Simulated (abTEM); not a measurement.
# Hf seen along [100] in a scanning transmission electron microscope

Hf in the hexagonal space group P6₃/mmc, with a = 3.208 Å and c = 5.072 Å. Multislice simulation (abTEM) with 100 keV electrons focused to a probe of 25 mrad half-angle, through 19 Å of crystal along [100], averaged over 2 snapshots of vibrating atoms. The potential is that of free atoms plus the change by bonding from a PBE density from GPAW (a 450 eV cutoff and 8 × 8 × 5 k-points). Columns that are equal by symmetry are averaged.

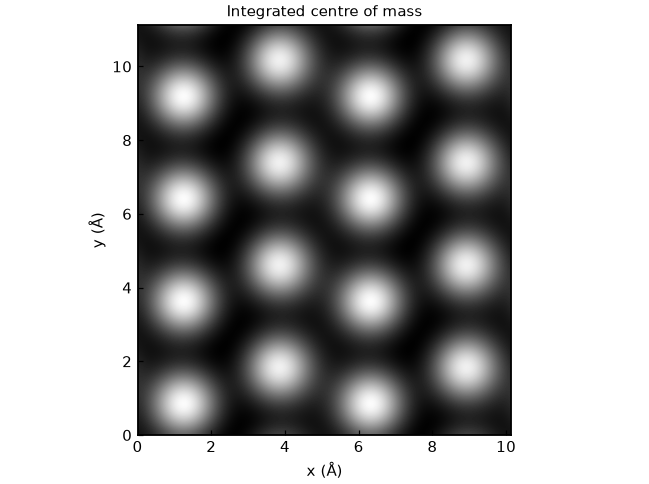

The integrated centre-of-mass signal is built from the deflection of the beam and is bright on the atoms.

Run time: 12 s on 1 thread of Arm Neoverse V2, shared host (abTEM, STEM image, Hf).
